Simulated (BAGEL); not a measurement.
**C3H7B (SMILES C=CBC), step by step**

Aim: the energy (HF/6-31G*), then the energy (NEVPT2(2,2)/6-31G*), then a single-point energy (CASPT2(2,2)/6-31G*) of C3H7B. 

The calculation is run with BAGEL 1.2.2.

2 further runs of the same task are left out: 2 set aside as unsound or not needed.

### 1 The system as given

C3H7B has 11 atoms, charge 0, and is taken as a singlet. SMILES: `C=CBC`. The C1–H6 distance was set to 3.043 Å, away from the relaxed value. At this shape a bond of the SMILES string is far longer than usual.

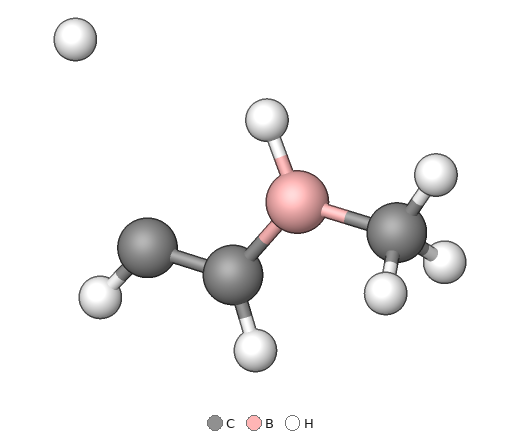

Viewed from a chosen angle; carbon grey, boron pink, hydrogen white.

### 2 The energy at HF/6-31G(d) (density fitting with svp-jkfit, spherical functions) (run 1)

Input file input.json:

```json
{ "bagel" : [

{
  "title" : "molecule",
  "basis" : "6-31gs.json",
  "df_basis" : "svp-jkfit",
  "angstrom" : true,
  "geometry" : [
    { "atom" : "C", "xyz" : [      -2.414928,      -0.855837,      -0.405479 ] },
    { "atom" : "C", "xyz" : [      -1.546528,      -1.377337,      -1.277979 ] },
    { "atom" : "B", "xyz" : [      -0.046928,      -1.013037,      -1.226979 ] },
    { "atom" : "C", "xyz" : [       0.983272,      -1.621537,      -2.228579 ] },
    { "atom" : "H", "xyz" : [      -3.475428,      -1.094237,      -0.410779 ] },
    { "atom" : "H", "xyz" : [      -1.475800,       1.092700,       1.734300 ] },
    { "atom" : "H", "xyz" : [      -1.934828,      -2.071437,      -2.024079 ] },
    { "atom" : "H", "xyz" : [       0.290772,      -0.235037,      -0.373779 ] },
    { "atom" : "H", "xyz" : [       0.676172,      -1.396937,      -3.258479 ] },
    { "atom" : "H", "xyz" : [       2.014372,      -1.293337,      -2.097779 ] },
    { "atom" : "H", "xyz" : [       0.957972,      -2.717437,      -2.165779 ] }
  ]
},

{
  "title" : "hf"
},

{
  "title" : "print",
  "file" : "orbitals.molden",
  "orbitals" : true
}

]}
```

The basis set 6-31G* is read from a file made from the Basis Set Exchange's data (not shown).

Command:

```
$ BAGEL_NUM_THREADS=1 BAGEL input.json > input.out
```

The log of the run:

```text
* using 1 threads per process

  ===============================================================
  ===============================================================

  *** Geometry ***

  { "atom" : "C", "xyz" : [     -4.563553,     -1.617298,     -0.766244 ] },
  { "atom" : "C", "xyz" : [     -2.922514,     -2.602790,     -2.415030 ] },
  { "atom" : "B", "xyz" : [     -0.088681,     -1.914362,     -2.318654 ] },
  { "atom" : "C", "xyz" : [      1.858115,     -3.064261,     -4.211404 ] },
  { "atom" : "H", "xyz" : [     -6.567607,     -2.067808,     -0.776260 ] },
  { "atom" : "H", "xyz" : [     -2.788858,      2.064904,      3.277352 ] },
  { "atom" : "H", "xyz" : [     -3.656295,     -3.914449,     -3.824955 ] },
  { "atom" : "H", "xyz" : [      0.549479,     -0.444156,     -0.706340 ] },
  { "atom" : "H", "xyz" : [      1.277780,     -2.639828,     -6.157633 ] },
  { "atom" : "H", "xyz" : [      3.806611,     -2.444053,     -3.964228 ] },
  { "atom" : "H", "xyz" : [      1.810305,     -5.135212,     -4.092729 ] },

  Number of auxiliary basis functions:      426

  Since a DF basis is specified, we compute 2- and 3-index integrals:
    o Being stored without compression. Storage requirement is 0.017 GB

  Number of basis functions:       70
  Number of electrons      :       30

    * METHOD: MOLECULE                             0.13

  *** RHF ***

  === Nuclear Repulsion ===
    95.3902283560

      * DIIS with orbital gradients will be used.

  === RHF iteration (6-31gs.json) ===
      0       -141.86755500          0.01816584           0.03
      1       -141.96391586          0.01262346           0.02
      2       -142.03341278          0.00452080           0.02
      3       -142.04321057          0.00218145           0.03
      4       -142.04533678          0.00052669           0.03
      5       -142.04561168          0.00025977           0.03
      6       -142.04569183          0.00012588           0.02
      7       -142.04571062          0.00003586           0.03
      8       -142.04571168          0.00002203           0.03
      9       -142.04571187          0.00001022           0.03
     10       -142.04571191          0.00000354           0.02
     11       -142.04571192          0.00000068           0.02
     12       -142.04571192          0.00000029           0.02
     13       -142.04571192          0.00000012           0.02
     14       -142.04571192          0.00000005           0.02
     15       -142.04571192          0.00000003           0.02
     16       -142.04571192          0.00000001           0.02
     17       -142.04571192          0.00000001           0.02
    * SCF iteration converged.

    * Permanent dipole moment:
           (    0.403470,     0.843012,     0.921688) a.u.

    * METHOD: HF                                   0.53

    * METHOD: PRINT                                0.01

  ===============================================================
```

Wall time 1 s (1 thread of Intel Xeon 6975P-C (Granite Rapids), shared host); peak memory 0.14 GiB.

### 3 A single-point energy at NEVPT2(2,2)/6-31G(d) (density fitting with svp-jkfit, spherical functions) (run 2)

Input file job.json:

```json
{ "bagel": [

{
  "title": "molecule",
  "basis": "6-31gs.json",
  "df_basis": "svp-jkfit",
  "angstrom": true,
  "geometry": [
    { "atom": "C", "xyz": [      -2.414928,      -0.855837,      -0.405479 ] },
    { "atom": "C", "xyz": [      -1.546528,      -1.377337,      -1.277979 ] },
    { "atom": "B", "xyz": [      -0.046928,      -1.013037,      -1.226979 ] },
    { "atom": "C", "xyz": [       0.983272,      -1.621537,      -2.228579 ] },
    { "atom": "H", "xyz": [      -3.475428,      -1.094237,      -0.410779 ] },
    { "atom": "H", "xyz": [      -1.475800,       1.092700,       1.734300 ] },
    { "atom": "H", "xyz": [      -1.934828,      -2.071437,      -2.024079 ] },
    { "atom": "H", "xyz": [       0.290772,      -0.235037,      -0.373779 ] },
    { "atom": "H", "xyz": [       0.676172,      -1.396937,      -3.258479 ] },
    { "atom": "H", "xyz": [       2.014372,      -1.293337,      -2.097779 ] },
    { "atom": "H", "xyz": [       0.957972,      -2.717437,      -2.165779 ] }
  ]
},

{
  "title": "hf"
},

{
  "title": "casscf",
  "nstate": 1,
  "nact": 2,
  "nclosed": 14,
  "active": [15, 16],
  "maxiter": 200,
  "natocc": true
},

{
  "title": "nevpt2",
  "nstate": 1,
  "nact": 2,
  "nclosed": 14,
  "active": [15, 16],
  "maxiter": 200,
  "natocc": true,
  "ncore": 4
},

{
  "title": "print",
  "file": "orbitals.molden",
  "orbitals": true
}

]}
```

The basis set 6-31G* is read from a file made from the Basis Set Exchange's data (not shown).

Command:

```
$ BAGEL_NUM_THREADS=1 BAGEL job.json > job.out
```

The log of the run:

```text
* using 1 threads per process

  ===============================================================
  ===============================================================

  *** Geometry ***

  { "atom" : "C", "xyz" : [     -4.563553,     -1.617298,     -0.766244 ] },
  { "atom" : "C", "xyz" : [     -2.922514,     -2.602790,     -2.415030 ] },
  { "atom" : "B", "xyz" : [     -0.088681,     -1.914362,     -2.318654 ] },
[... 7 lines of this table left out ...]
  { "atom" : "H", "xyz" : [      1.810305,     -5.135212,     -4.092729 ] },

  Number of auxiliary basis functions:      426

  Since a DF basis is specified, we compute 2- and 3-index integrals:
    o Being stored without compression. Storage requirement is 0.017 GB

  Number of basis functions:       70
  Number of electrons      :       30

    * METHOD: MOLECULE                             0.14

  *** RHF ***

  === Nuclear Repulsion ===
    95.3902283560

      * DIIS with orbital gradients will be used.

  === RHF iteration (6-31gs.json) ===
      0       -141.86755500          0.01816584           0.03
      1       -141.96391586          0.01262346           0.03
      2       -142.03341278          0.00452080           0.02
[... 14 lines of this table left out ...]
     17       -142.04571192          0.00000001           0.02
    * SCF iteration converged.

    * Permanent dipole moment:
           (    0.403470,     0.843012,     0.921688) a.u.

    * METHOD: HF                                   0.63

  ---------------------------
      CASSCF calculation
  ---------------------------

    ==== Active orbitals : =====
         Orbital 15
         Orbital 16
    ============================

    * nstate   :      1
    * nclosed  :     14
    * nact     :      2
    * nvirt    :     54
  === CASSCF iteration (6-31gs.json) ===

    * Using the second-order algorithm

      0  0      -142.16298192     8.92e-03      0.01

      1  0      -142.18689411     8.21e-04      0.13
[... 13 lines of this table left out ...]
      8  0      -142.18704702     3.30e-09      0.12

    * Second-order optimization converged. *

     guess   0:   closed 1.                   open ..

  === FCI iteration ===

      0  0      -142.02623643     1.05e-01      0.00
      1  0      -142.18631603     8.75e-03      0.00
      2  0 *    -142.18704702     7.96e-16      0.00

     * ci vector, state   0, <S^2> = 0.0000
       2.     0.7922116143
       .2    -0.6102464733

    * METHOD: CASSCF                               1.09

    * freezing 4 orbitals

  === DF-NEVPT2 calculation ===

    * 3-index integral transformation done
    * assembly done

      NEVPT2 correlation energy:   -0.4275191060      0.09

          (+0)     -0.3849442803
          (+0)'    -0.0058972643
          (+1)     -0.0101329839
          (+1)'    -0.0000000000
          (+2)     -0.0000477573
          (-1)     -0.0264201072
          (-1)'     0.0000000000
          (-2)     -0.0000767130

      NEVPT2 total energy:       -142.6145661300

    * METHOD: NEVPT2                               0.15

    * METHOD: PRINT                                0.01

  ===============================================================
```

It took 2.4 s on 1 thread of Intel Xeon 6975P-C (Granite Rapids), shared host; peak memory 0.14 GiB.

### 4 A single-point energy at CASPT2(2,2)/6-31G(d) (density fitting with svp-jkfit, spherical functions) (run 3)

Input file input.json:

```json
{ "bagel": [

{
  "title": "molecule",
  "basis": "6-31gs.json",
  "df_basis": "svp-jkfit",
  "angstrom": true,
  "geometry": [
    { "atom": "C", "xyz": [   -2.414928,   -0.855837,   -0.405479 ] },
    { "atom": "C", "xyz": [   -1.546528,   -1.377337,   -1.277979 ] },
    { "atom": "B", "xyz": [   -0.046928,   -1.013037,   -1.226979 ] },
    { "atom": "C", "xyz": [    0.983272,   -1.621537,   -2.228579 ] },
    { "atom": "H", "xyz": [   -3.475428,   -1.094237,   -0.410779 ] },
    { "atom": "H", "xyz": [   -1.475800,    1.092700,    1.734300 ] },
    { "atom": "H", "xyz": [   -1.934828,   -2.071437,   -2.024079 ] },
    { "atom": "H", "xyz": [    0.290772,   -0.235037,   -0.373779 ] },
    { "atom": "H", "xyz": [    0.676172,   -1.396937,   -3.258479 ] },
    { "atom": "H", "xyz": [    2.014372,   -1.293337,   -2.097779 ] },
    { "atom": "H", "xyz": [    0.957972,   -2.717437,   -2.165779 ] }
  ]
},
{ "title": "hf", "charge": 0 },
{ "title": "casscf", "nstate": 1, "nact": 2, "nclosed": 14, "charge": 0, "active": [15, 16], "maxiter": 200, "natocc": true },
{ "title": "print", "file": "orbitals.molden", "orbitals": true },
{ "title": "smith", "method": "caspt2", "ms": true, "xms": true, "sssr": true, "shift": 0.2, "shift_imag": true, "ncore": 4 }

]}
```

The basis set 6-31G* is read from a file made from the Basis Set Exchange's data (not shown).

Command:

```
$ BAGEL_NUM_THREADS=1 BAGEL input.json > input.out
```

The log of the run:

```text
* using 1 threads per process

  ===============================================================
  ===============================================================

  *** Geometry ***

  { "atom" : "C", "xyz" : [     -4.563553,     -1.617298,     -0.766244 ] },
  { "atom" : "C", "xyz" : [     -2.922514,     -2.602790,     -2.415030 ] },
  { "atom" : "B", "xyz" : [     -0.088681,     -1.914362,     -2.318654 ] },
[... 7 lines of this table left out ...]
  { "atom" : "H", "xyz" : [      1.810305,     -5.135212,     -4.092729 ] },

  Number of auxiliary basis functions:      426

  Since a DF basis is specified, we compute 2- and 3-index integrals:
    o Being stored without compression. Storage requirement is 0.017 GB

  Number of basis functions:       70
  Number of electrons      :       30

    * METHOD: MOLECULE                             0.12

  *** RHF ***

  === Nuclear Repulsion ===
    95.3902283560

      * DIIS with orbital gradients will be used.

[... 6 lines left out ...]
    * SCF iteration converged.
[... 1 line left out ...]
    * Permanent dipole moment:
[... 27 lines left out ...]
    * Second-order optimization converged. *
[... 9 lines left out ...]
     * ci vector, state   0, <S^2> = 0.0000
[... 16 lines left out ...]
    * Zeroth order energy : state  0       -0.3543457801

    * CASPT2 iteration is performed using orthogonal basis

      -------------------------------------------  CASPT2 iteration  ---------------------------------------------------
       #      aibj      arbs      arbi      airj      risj      airs      arst      rist         Etot      error   time
      ------------------------------------------------------------------------------------------------------------------

       0  -0.38273  -0.00011  -0.02927  -0.01168  -0.00008  -0.00604   0.00000   0.00000   -0.4299171  0.0004957   0.07
       1  -0.38275  -0.00011  -0.02930  -0.01169  -0.00009  -0.00610  -0.00000  -0.00000   -0.4300387  0.0000580   0.06
       2  -0.38275  -0.00011  -0.02930  -0.01169  -0.00009  -0.00610  -0.00000  -0.00000   -0.4300404  0.0000059   0.07
       3  -0.38275  -0.00011  -0.02930  -0.01169  -0.00009  -0.00610  -0.00000  -0.00000   -0.4300405  0.0000007   0.07

      ------------------------------------------------------------------------------------------------------------------

    * CASPT2 energy : state  0     -142.6200833116
        w/o shift correction       -142.6170874783
        reference weight              0.8610793716

    * METHOD: SMITH                                0.43

  ===============================================================
```

It took 2.7 s on 1 thread of Intel Xeon 6975P-C (Granite Rapids), shared host; peak memory 0.14 GiB.

### 5 Outcome

| quantity | value |
| --- | --- |
| run 1, HF/6-31G*: total energy | -142.04571 Eh |
| run 1, HF/6-31G*: dipole moment | 3.34 D |
| run 1, HF/6-31G*: HOMO energy | -7.76 eV |
| run 1, HF/6-31G*: LUMO energy | -1.17 eV |
| run 1, HF/6-31G*: HOMO–LUMO gap | 6.60 eV |
| run 2, NEVPT2(2,2)/6-31G*: total energy | -142.61457 Eh |
| run 3, CASPT2(2,2)/6-31G*: total energy | -142.62008 Eh |

In words: One bond (run 1, HF/6-31G*) is far stretched, which a spin-restricted single reference describes badly; a broken-symmetry solution may lie lower.
